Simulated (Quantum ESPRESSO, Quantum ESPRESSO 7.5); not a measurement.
**2H-WTe2, 1 layer: a series in biaxial strain**

Aim: how the results for 2H-WTe2, 1 layer change with biaxial strain.

Program: Quantum ESPRESSO 7.5. Level of theory: plane-wave DFT, PBE, GBRV ultrasoft pseudopotentials. Results are calculated unless marked as measured.

## (1) Set-up

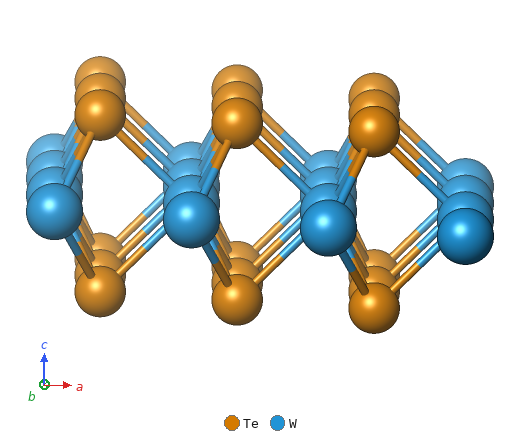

The starting structure, seen nearly edge on (tellurium orange, tungsten blue). 3×3×1 cells are drawn. Bonds to atoms that aren't drawn are left out. Some periodic images of atoms are drawn too.

The cell holds 3 atoms: 2 Te and 1 W. Its edges and angles: a = 3.550 Å, b = 3.550 Å, c = 18.984 Å, α = 90.0°, β = 90.0°, γ = 120.0°. It derives from WTe2. Vacuum lies along c.

Set-up: Cell and atoms are first relaxed; each strained cell is then held and the atoms relax in it. A periodic run with 15 Å of vacuum in the starting cell gives the vacuum levels, and bands follow along a path. The bands are repeated with spin-orbit coupling and fully relativistic files.

Members -2, -1, 0, 1 and 2 took the same steps and show in the table alone.

## (2) Variable-cell relaxation of the reference

What the set-up leaves free in this member is relaxed.

ref.relax.in reads:

```
&control
  prefix = 'ref.relax'
  outdir = './out'
  pseudo_dir = './pseudo'
  nstep = 80
  forc_conv_thr = 0.0004
  calculation = 'vc-relax'
  etot_conv_thr = 1e-06
/
&system
  ibrav = 0
  nat = 3
  ntyp = 2
  ecutwfc = 50
  ecutrho = 250
  occupations = 'smearing'
  smearing = 'fd'
  degauss = 0.004
/
&electrons
  conv_thr = 1e-09
  mixing_beta = 0.4
  electron_maxstep = 120
  mixing_mode = 'plain'
/
&ions
/
&cell
  cell_dofree = '2Dxy'
  press_conv_thr = 0.3
/
ATOMIC_SPECIES
  Te  127.6000  te_pbe_v1.uspp.F.UPF
  W   183.8400  w_pbe_v1.2.uspp.F.UPF
CELL_PARAMETERS angstrom
  3.55000000000000 0.00000000000000 0.00000000000000
  -1.77500000000000 3.07439018343476 0.00000000000000
  0.00000000000000 0.00000000000000 18.98363184376602
ATOMIC_POSITIONS crystal
  Te  0.333333333300 0.666666666700 0.395077193960
  W   0.000000000000 0.000000000000 0.500000000000
  Te  0.333333333300 0.666666666700 0.604922806040
K_POINTS automatic
  12 12 1 0 0 0
```

The run is started by

```sh
> OMP_NUM_THREADS=1 mpirun -n 4 pw.x -nk 4 -in ref.relax.in > ref.relax.out
```

What it wrote:

```text
Program PWSCF v.7.5 starts
[citation notice left out]

     Parallel version (MPI & OpenMP), running on       4 processor cores
     Number of MPI processes:                 4
     Threads/MPI process:                     1

     MPI processes distributed on     1 nodes
[...]
Current dimensions of program PWSCF are:
     Max number of different atomic species (ntypx) = 10
     Max number of k-points (npk) =  40000
     Max angular momentum in pseudopotentials (lmaxx) =  4
     Message from routine setup:
     using ibrav=0 with symmetry is DISCOURAGED, use correct ibrav instead

     K-points division:     npool     =       4
     Subspace diagonalization in iterative solution of the eigenvalue problem:
     a serial algorithm will be used

     G-vector sticks info
     --------------------
     sticks:   dense  smooth     PW     G-vecs:    dense   smooth      PW
     Sum         769     613    187                93277    66605   10773

     Using Slab Decomposition

     bravais-lattice index     =            0
     lattice parameter (alat)  =       6.7085  a.u.
     unit-cell volume          =    1398.1805 (a.u.)^3
     number of atoms/cell      =            3
     number of atomic types    =            2
     number of electrons       =        26.00
     number of Kohn-Sham states=           17
     kinetic-energy cutoff     =      50.0000  Ry
     charge density cutoff     =     250.0000  Ry
     scf convergence threshold =      1.0E-09
     mixing beta               =       0.4000
     number of iterations used =            8  plain     mixing
     energy convergence thresh.=      1.0E-06
     force convergence thresh. =      4.0E-04
     press convergence thresh. =      3.0E-01
     Exchange-correlation= SLA  PW   PBE  PBE
                           (   1   4   3   4   0   0   0)
     nstep                     =           80

     celldm(1)=   6.708528  celldm(2)=   0.000000  celldm(3)=   0.000000
     celldm(4)=   0.000000  celldm(5)=   0.000000  celldm(6)=   0.000000

     crystal axes: (cart. coord. in units of alat)
               a(1) = (   1.000000   0.000000   0.000000 )
               a(2) = (  -0.500000   0.866025   0.000000 )
               a(3) = (   0.000000   0.000000   5.347502 )

     reciprocal axes: (cart. coord. in units 2 pi/alat)
               b(1) = (  1.000000  0.577350 -0.000000 )
               b(2) = (  0.000000  1.154701  0.000000 )
               b(3) = (  0.000000 -0.000000  0.187003 )

     PseudoPot. # 1 for Te read from file:
     ./pseudo/te_pbe_v1.uspp.F.UPF
     Pseudo is Ultrasoft + core correction, Zval =  6.0
     Generated by new atomic code, or converted to UPF format
     Using radial grid of  891 points,  5 beta functions with:
                l(1) =   0
                l(2) =   0
                l(3) =   1
                l(4) =   1
                l(5) =   2
     Q(r) pseudized with  6 coefficients,  rinner =    1.800   1.800   1.800
                                                       1.800   1.800

     PseudoPot. # 2 for W  read from file:
     ./pseudo/w_pbe_v1.2.uspp.F.UPF
     Pseudo is Ultrasoft + core correction, Zval = 14.0
     Generated by new atomic code, or converted to UPF format
     Using radial grid of  923 points,  8 beta functions with:
                l(1) =   0
                l(2) =   0
                l(3) =   0
                l(4) =   1
                l(5) =   1
                l(6) =   2
                l(7) =   2
                l(8) =   3
     Q(r) pseudized with  6 coefficients,  rinner =    1.350   1.350   1.350
                                                       1.350   1.350   1.350
                                                       1.350

     atomic species   valence    mass     pseudopotential
     Te                6.00   127.60000     Te( 1.00)
     W                14.00   183.84000     W ( 1.00)

     12 Sym. Ops. (no inversion) found

   Cartesian axes

     site n.     atom                  positions (alat units)
         1        Te     tau(   1) = (  -0.0000000   0.5773503   2.1126761  )
         2        W      tau(   2) = (   0.0000000   0.0000000   2.6737510  )
         3        Te     tau(   3) = (  -0.0000000   0.5773503   3.2348259  )

     number of k points=    19  Fermi-Dirac smearing, width (Ry)=  0.0040
                       cart. coord. in units 2pi/alat
        k(    1) = (   0.0000000   0.0000000   0.0000000), wk =   0.0138889
        k(    2) = (   0.0000000   0.0962250   0.0000000), wk =   0.0833333
        k(    3) = (   0.0000000   0.1924501   0.0000000), wk =   0.0833333
        k(    4) = (   0.0000000   0.2886751   0.0000000), wk =   0.0833333
        k(    5) = (   0.0000000   0.3849002   0.0000000), wk =   0.0833333
        k(    6) = (   0.0000000   0.4811252   0.0000000), wk =   0.0833333
        k(    7) = (   0.0000000  -0.5773503   0.0000000), wk =   0.0416667
        k(    8) = (   0.0833333   0.1443376   0.0000000), wk =   0.0833333
        k(    9) = (   0.0833333   0.2405626   0.0000000), wk =   0.1666667
        k(   10) = (   0.0833333   0.3367877   0.0000000), wk =   0.1666667
[...]
k(   19) = (   0.3333333   0.5773503   0.0000000), wk =   0.0277778

     Dense  grid:    93277 G-vectors     FFT dimensions: (  36,  36, 192)

     Smooth grid:    66605 G-vectors     FFT dimensions: (  32,  32, 162)

     Estimated max dynamical RAM per process >     234.96 MB

     Estimated total dynamical RAM >     871.52 MB

     Initial potential from superposition of free atoms

     starting charge      25.8992, renormalised to      26.0000

     negative rho (up, down):  6.196E-02 0.000E+00
     Starting wfcs are   21 randomized atomic wfcs

     total cpu time spent up to now is        1.7 secs

     per-process dynamical memory:    84.2 Mb

     Self-consistent Calculation

     iteration #  1     ecut=    50.00 Ry     beta= 0.40
     Davidson diagonalization with overlap
     ethr =  1.00E-02,  avg # of iterations =  2.0

     Threshold (ethr) on eigenvalues was too large:
     Diagonalizing with lowered threshold

     Davidson diagonalization with overlap
     ethr =  5.40E-04,  avg # of iterations =  1.6

     negative rho (up, down):  6.404E-02 0.000E+00

     total cpu time spent up to now is        4.4 secs

     total energy              =    -212.07348356 Ry
     estimated scf accuracy    <       0.15596245 Ry

     iteration #  2     ecut=    50.00 Ry     beta= 0.40
[...]
negative rho (up, down):  6.419E-02 0.000E+00

[...]
enthalpy           old  =    -212.1222073928 Ry
     enthalpy           new  =    -212.1326705524 Ry

     CASE: enthalpy          _new < enthalpy          _old

     new trust radius        =       0.0803963829 bohr
     new conv_thr            =       0.0000000010 Ry

     new unit-cell volume =   1381.45903 a.u.^3 (   204.71111 Ang^3 )
     density =      3.56133 g/cm^3

CELL_PARAMETERS (angstrom)
   3.528708121   0.000000000   0.000000000
  -1.764354060   3.055950875   0.000000000
   0.000000000   0.000000000  18.983631844

ATOMIC_POSITIONS (crystal)
Te               0.3333333333        0.6666666667        0.3993556291
W                0.0000000000        0.0000000000        0.5000000000
Te               0.3333333333        0.6666666667        0.6006443709

[...]
NEW-OLD atomic charge density approx. for the potential
     New effective cutoffs (rho, wfc):  252.84   50.60

     negative rho (up, down):  6.709E-02 0.000E+00

     total cpu time spent up to now is       40.1 secs

     per-process dynamical memory:    91.5 Mb

     Self-consistent Calculation

     iteration #  1     ecut=    50.00 Ry     beta= 0.40
     Davidson diagonalization with overlap
     ethr =  1.00E-06,  avg # of iterations =  7.2

     negative rho (up, down):  6.709E-02 0.000E+00

     total cpu time spent up to now is       42.7 secs

     total energy              =    -212.14021665 Ry
     estimated scf accuracy    <       0.00156548 Ry

[...]
iteration #  8     ecut=    50.00 Ry     beta= 0.40
[...]
negative rho (up, down):  6.709E-02 0.000E+00

[...]
End of self-consistent calculation

[...]
the Fermi energy is     1.4982 ev

!    total energy              =    -212.14083421 Ry
     estimated scf accuracy    <          9.7E-10 Ry
     smearing contrib. (-TS)   =      -0.00000037 Ry
     internal energy E=F+TS    =    -212.14083384 Ry

     The total energy is F=E-TS. E is the sum of the following terms:
     one-electron contribution =    -769.03183622 Ry
     hartree contribution      =     385.37705545 Ry
     xc contribution           =     -70.05738481 Ry
     ewald contribution        =     241.57133173 Ry

     convergence has been achieved in   8 iterations

     negative rho (up, down):  6.709E-02 0.000E+00

     Forces acting on atoms (cartesian axes, Ry/au):

     atom    1 type  1   force =     0.00000000    0.00000000    0.03785726
     atom    2 type  2   force =     0.00000000    0.00000000    0.00000000
     atom    3 type  1   force =     0.00000000    0.00000000   -0.03785726

     Total force =     0.053538     Total SCF correction =     0.000069

     Computing stress (Cartesian axis) and pressure

     negative rho (up, down):  6.709E-02 0.000E+00
          total   stress  (Ry/bohr**3)                   (kbar)     P=      -13.12
  -0.00003323  -0.00000000  -0.00000000           -4.89       -0.00       -0.00
   0.00000000  -0.00003323   0.00000000            0.00       -4.89        0.00
   0.00000000   0.00000000  -0.00020113            0.00        0.00      -29.59

     Energy error            =      8.2E-03 Ry
     Gradient error          =      3.8E-02 Ry/Bohr
     Cell gradient error     =      4.9E+00 kbar

     number of scf cycles    =   3
     number of bfgs steps    =   2

     enthalpy           old  =    -212.1326705524 Ry
     enthalpy           new  =    -212.1408342102 Ry

     CASE: enthalpy          _new < enthalpy          _old

     new trust radius        =       0.1205945744 bohr
     new conv_thr            =       0.0000000009 Ry

     new unit-cell volume =   1372.75275 a.u.^3 (   203.42097 Ang^3 )
     density =      3.58391 g/cm^3

CELL_PARAMETERS (angstrom)
   3.517571177   0.000000000   0.000000000
  -1.758785589   3.046305999   0.000000000
   0.000000000   0.000000000  18.983631844

ATOMIC_POSITIONS (crystal)
Te               0.3333333333        0.6666666667        0.4027172567
W                0.0000000000        0.0000000000        0.5000000000
Te               0.3333333333        0.6666666667        0.5972827433

[...]
NEW-OLD atomic charge density approx. for the potential
     New effective cutoffs (rho, wfc):  254.43   50.92

     negative rho (up, down):  6.719E-02 0.000E+00

     total cpu time spent up to now is       56.2 secs

     per-process dynamical memory:    91.5 Mb

[...]
!    total energy              =    -212.14596513 Ry
[...]
Total force =     0.005699     Total SCF correction =     0.000033
[...]
number of bfgs steps    =   3
[...]
new trust radius        =       0.0116574202 bohr
[...]
!    total energy              =    -212.14616564 Ry
[...]
Total force =     0.002099     Total SCF correction =     0.000017
[...]
number of bfgs steps    =   4
[...]
new trust radius        =       0.0128231622 bohr
[...]
!    total energy              =    -212.14640086 Ry
[...]
Total force =     0.000233     Total SCF correction =     0.000004
[...]
number of bfgs steps    =   5
[...]
new trust radius        =       0.0192347433 bohr
[...]
!    total energy              =    -212.14667921 Ry
[...]
Total force =     0.000825     Total SCF correction =     0.000004
[...]
number of bfgs steps    =   6
[...]
new trust radius        =       0.0288521150 bohr
[...]
!    total energy              =    -212.14695927 Ry
[...]
Total force =     0.001222     Total SCF correction =     0.000003
[...]
number of bfgs steps    =   7
[...]
new trust radius        =       0.0349646560 bohr
[...]
!    total energy              =    -212.14708519 Ry
[...]
Total force =     0.000699     Total SCF correction =     0.000001
[...]
number of bfgs steps    =   8
[...]
new trust radius        =       0.0011278473 bohr
[...]
!    total energy              =    -212.14708602 Ry
[...]
Total force =     0.000252     Total SCF correction =     0.000001
[...]
Self-consistent Calculation

     iteration #  1     ecut=    50.00 Ry     beta= 0.40
     Davidson diagonalization with overlap
     ethr =  1.00E-06,  avg # of iterations = 12.8

     negative rho (up, down):  6.371E-02 0.000E+00

     total cpu time spent up to now is      180.1 secs

     total energy              =    -212.10303222 Ry
     estimated scf accuracy    <       0.14772552 Ry

[...]
iteration # 14     ecut=    50.00 Ry     beta= 0.40
[...]
negative rho (up, down):  6.660E-02 0.000E+00

[...]
End of self-consistent calculation

          k = 0.0000 0.0000 0.0000 (  8427 PWs)   bands (ev):

   -73.2899 -37.4845 -37.4468 -37.4468 -12.2295 -11.0891  -4.8213  -1.2365
    -1.0647  -1.0647  -0.1671  -0.1671   0.2584   3.7319   3.7319   3.9746
     3.9746

          k =-0.0000 0.0958 0.0000 (  8455 PWs)   bands (ev):

   -73.2897 -37.4834 -37.4531 -37.4483 -12.1313 -11.0248  -4.7073  -1.3800
    -1.3366  -0.9847  -0.3136  -0.1723   0.2480   3.3910   3.4123   3.7816
     3.8540

          k =-0.0000 0.1915 0.0000 (  8463 PWs)   bands (ev):

   -73.2892 -37.4802 -37.4700 -37.4525 -11.8460 -10.8389  -4.3835  -2.0364
    -1.7589  -0.7606  -0.6632  -0.3475   0.1502   2.6626   3.0018   3.3501
     4.1180

          k =-0.0000 0.2873 0.0000 (  8473 PWs)   bands (ev):

   -73.2884 -37.4931 -37.4757 -37.4581 -11.4047 -10.5553  -3.9
[key lines of the parts left out:]
total energy              =    -212.14713539 Ry
the Fermi energy is     1.2963 ev
convergence has been achieved in   6 iterations
```

It took 3.4 min on 4 MPI ranks of Arm Neoverse V1, shared host; peak memory 1 GiB; 14 min of CPU time.

Relaxation path:

```tsv
step	energy less that of the first step (eV)	largest force (eV/Å)	volume (Å³)
1	0.0000	1.8792	207.19
2	-0.1424	1.4755	205.90
3	-0.2534	0.9733	204.71
4	-0.3232	0.1036	203.42
5	-0.3260	0.0382	203.84
6	-0.3292	0.0042	204.55
7	-0.3330	0.0150	205.61
8	-0.3368	0.0222	207.20
9	-0.3385	0.0127	209.15
10	-0.3385	0.0046	209.21
11	-0.3392	0.0046	209.21
```

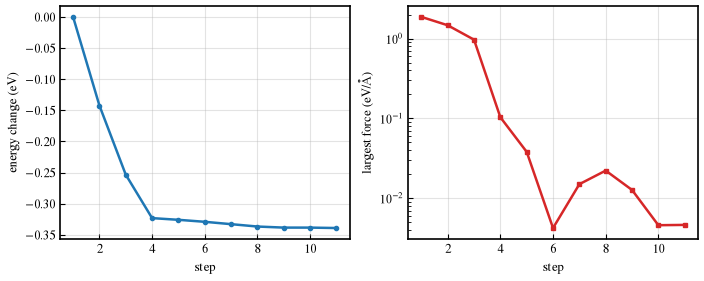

Energy and largest force along the relaxation.

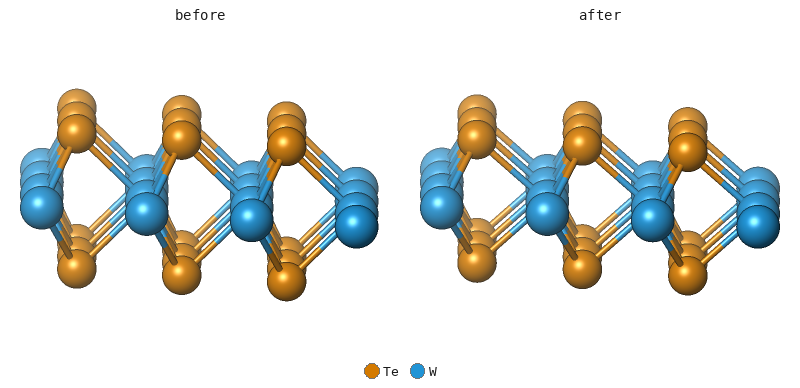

Before and after, at one scale. Bonds to atoms that aren't drawn are left out.

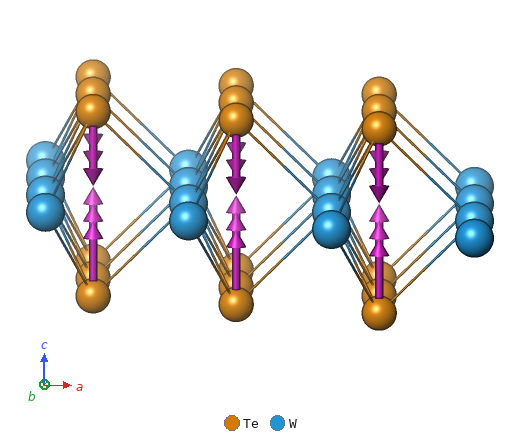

Displacements in the relaxation, exaggerated, measured against the changing cell; the longest in the cell stands for 0.17 Å. Bonds to atoms that aren't drawn are left out. 3×3×1 cells are drawn. Some periodic images of atoms are drawn too.

```tsv
cell as run	before	after	change
a (Å)	3.550	3.567	+0.5 %
b (Å)	3.550	3.567	+0.5 %
```

The atoms that moved most (Å, along periodic axes as changes of fractional coordinates times the final cell, across vacuum about the mean position):

```tsv
atom	dx	dy	dz	length
Te3	0.000	0.000	-0.173	0.173
Te1	0.000	0.000	0.173	0.173
```

Final coordinates:

```cif
data_structure
_symmetry_space_group_name_H-M 'P 1'
_symmetry_Int_Tables_number 1
_cell_length_a 3.5673
_cell_length_b 3.5673
_cell_length_c 18.9836
_cell_angle_alpha 90.000
_cell_angle_beta 90.000
_cell_angle_gamma 120.000
_cell_volume 209.21
loop_
_atom_site_label
_atom_site_type_symbol
_atom_site_fract_x
_atom_site_fract_y
_atom_site_fract_z
_atom_site_occupancy
Te1 Te 0.33333 0.66667 0.40420 1
W2 W 0.00000 0.00000 0.50000 1
Te3 Te 0.33333 0.66667 0.59580 1
```

 The last row is no step: it is a fresh SCF in the final cell with a new plane-wave basis, -1 meV from the row before.

Read from the output:

```
free energy  : -2886.4088 eV
Fermi energy : 1.296 eV
```

(Continued in part 2 of 7.)

[Logs are printed without paths, hosts, clocks, repeated set-up lines and the standing remarks that a program may print on its own settings, such as how far it seeks lower states.]

[Hosts, paths, dates, database ids (printed as entryN), source tags and the programs' standing remarks are cut or masked in the printed files.]

[Maps of the electrostatic potential energy from the unnamed code leave out the sawtooth potential of an applied field or a dipole correction, so their vacuum need not be flat; planar profiles and work functions include it.]
